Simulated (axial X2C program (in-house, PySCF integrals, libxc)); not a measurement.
Relativistic diatomic calculation for IrP

IrP, single determinant with M_S = 0 and |Λ| = 0. Computed at this level: PBE0, spin-free X2C-1e, Ir dyall-cv3z, P dyall-v3z (cores contracted) (axial X2C program (in-house, PySCF integrals, libxc)).

**The input**
```
{"zs": [77, 15], "q": 0, "bas": ["dyall-cv3z", "dyall-v3z"], "levels": ["PBE0", "HF", "BP86"], "cc": true, "r0": 2.17, "thr": -2.0, "nmax": 90, "npts": 10, "nst": 2, "ntry": 6}
```

The line is the task of a batch: nuclear charges, charge, bases, the levels to run, a first guess of the distance and further settings. This report covers PBE0 without spin-orbit coupling. The log is that of the reference distance 2.047 Å.

Launched within a batch (the task file carries these settings):
```bash
python <driver script> task.json out
```

**The program's output**
```
spin-free X2C-1e  PBE0
basis functions 224  fitting functions 1173  grid points 5078
iter        total energy     max residual
   1     -18170.597102072     3.71e+01
   2     -18171.576546594     1.07e+00
   3     -18171.590430428     7.70e-01
   4     -18171.600066866     1.47e-01
   5     -18171.600694654     7.57e-02
   6     -18171.600803749     1.35e-02
   7     -18171.600806945     3.62e-03
   8     -18171.600809137     1.72e-03
   9     -18171.600809263     3.48e-04
  10     -18171.600809294     2.79e-04
  11     -18171.600809298     9.87e-05
  12     -18171.600809299     2.40e-05
  13     -18171.600809299     1.11e-05
converged
one-electron -25520.79348271  Coulomb 7426.60217696  exact exchange -92.50164350  xc functional -283.49099566  nuclear repulsion 298.58313562
```

**The points of the curve**

```tsv
R (Å)	E (hartree)	dipole (D; origin at the first atom, positive when the second is positive)	highest filled (eV)	lowest empty (eV)
1.924	−18171.604391	−0.16	−6.16	−3.11
1.986	−18171.605265	−0.24	−6.17	−3.24
2.047	−18171.600809	−0.31	−6.18	−3.36
2.119	−18171.590732	−0.41	−6.20	−3.50
2.190	−18171.577028	−0.50	−6.21	−3.63
```

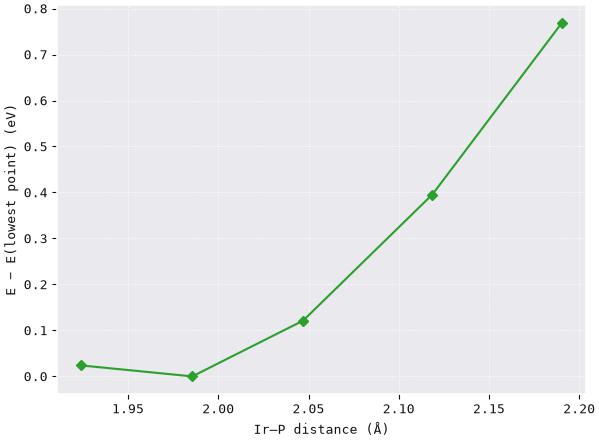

**Figure 1.** Energy at 5 bond lengths, for one set of occupations held fixed; the line joins the points. The lowest point is at 1.99 Å; the points are too few or too rough near it for spectroscopic constants. The lowest point lies 4.18 eV below Ir + P.

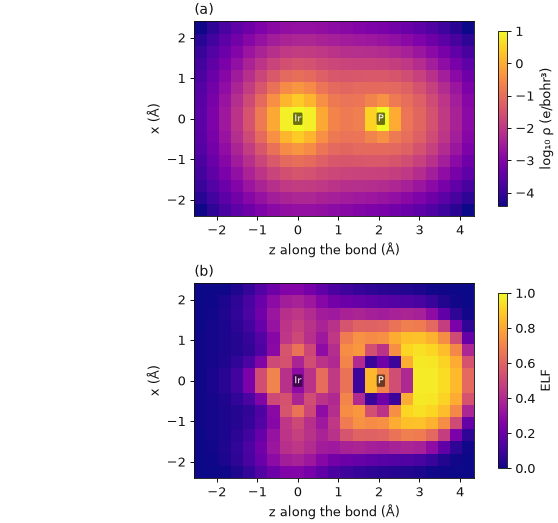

**Figure 2.** (a) electron density on a logarithmic scale; (b) electron localisation function, in a plane that holds the axis, at 2.05 Å, on points 0.3 Å apart (one half computed, the other mirrored); the structure near the nuclei is finer than these points.

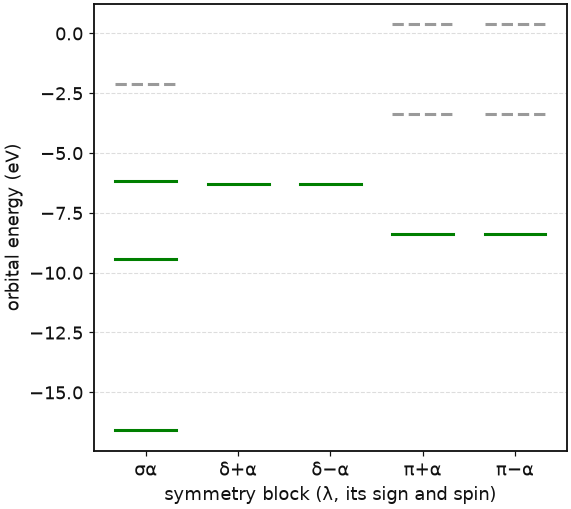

**Figure 3.** Orbital energies near the frontier at 2.05 Å, filled (solid) and empty (dashed); a label such as π−α means λ = −1 and α spin, and the β levels equal the α ones. The highest filled orbital (σα; 44 % Ir s, 33 % Ir d) lies at −6.18 eV, the lowest empty one (π−α; 42 % P p, 36 % Ir d) at −3.36 eV.

**Results in brief**

- outcome: converged
- hardware: 1 thread of INTEL XEON PLATINUM @ 2.30GHz (Emerald Rapids), 24 GiB of memory available, shared host
- wall time: 7 s
- peak memory: 0.91 GiB

**Notes**

Caveats: 5 of the 10 points asked for were kept.
